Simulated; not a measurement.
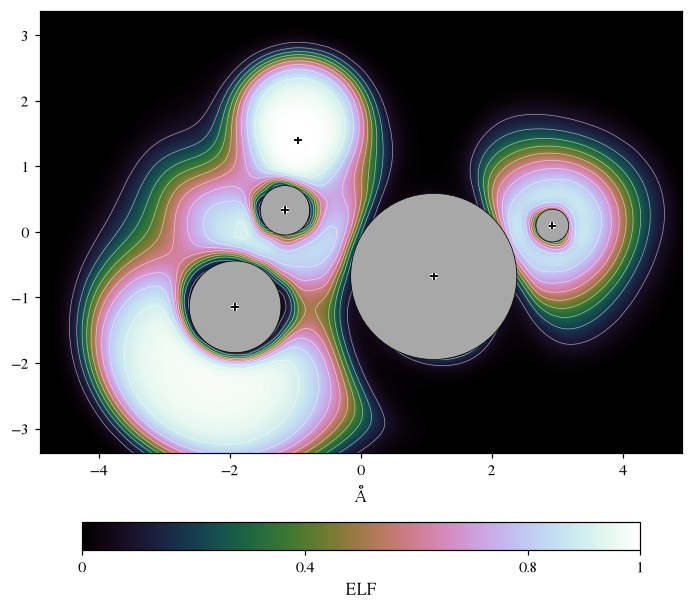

The electron localisation function on a plane through atoms (crosses mark nuclei in the plane; grey discs cover the cores).

All numbers below come from isolated molecule in a Gaussian basis; Kohn-Sham density functional theory, functional PBE0.

Candidates:
A. CHCaFSi
B. CH3ClGe
C. C2H4Al2F (doublet)

**Which candidate gave the map?**

Candidate A: CHCaFSi on the molecular plane, which holds C, Ca, F, Si and H. C–Si (1.66 Å): the ELF peaks at about 0.85 between the atoms, as expected for a covalent bond. Ca–F (1.97 Å): the ELF peaks at about 0.85 in the valence shell of F, 0.5 Å from its nucleus, and drops to about 0.15 between the two atoms: an ionic contact with no shared pair.

Timing: 3 timed runs behind this (inputs of 5 to 9 atoms) took 4.2 to 17 s of wall time each, on 2 threads of Arm Neoverse V1. The hosts were shared with other jobs. The program was a development build.
